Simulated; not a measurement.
# Band structure of SiCl

A single layer of SiCl with a hexagonal cell, 4.9 Å from its lowest to its highest nuclei, with a = 3.840 Å in the plane. The plot shows bands computed with PBEsol (a plane-wave cutoff of 420 eV and 6 × 6 × 1 k-points). Dots are the computed points. Zero is the top of the valence band.

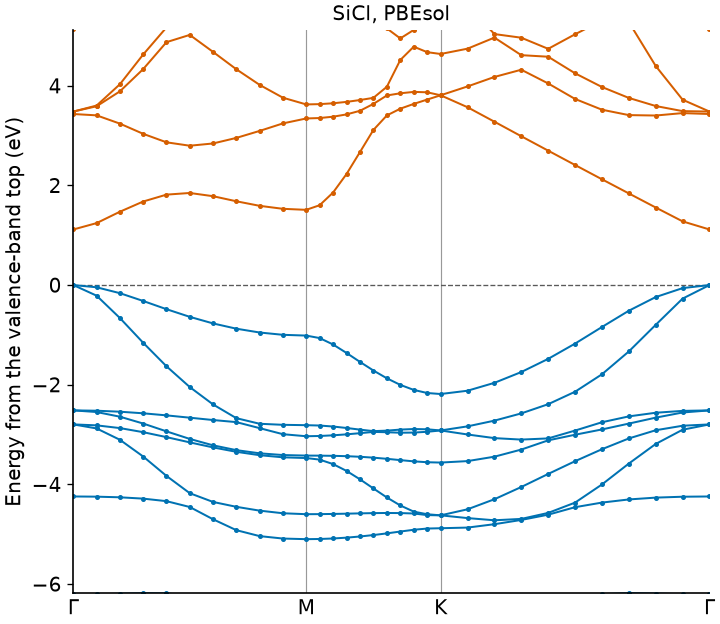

## Exercises

1. Where on the path does the valence band peak?
2. Where is the bottom of the conduction band?
3. Is the gap on this path direct, and how large is it?

## Answers

1. At Γ.
2. At Γ.
3. Direct, 1.11 eV.

PBEsol as a rule gives too small a gap, so the measured one is probably larger.

Measured cost: 1.4 s on 8 threads of Arm Neoverse V2, shared host (SCF and bands, PBEsol, SiCl, 4 atoms, k-mesh 6×6×1, cutoff 420 eV).
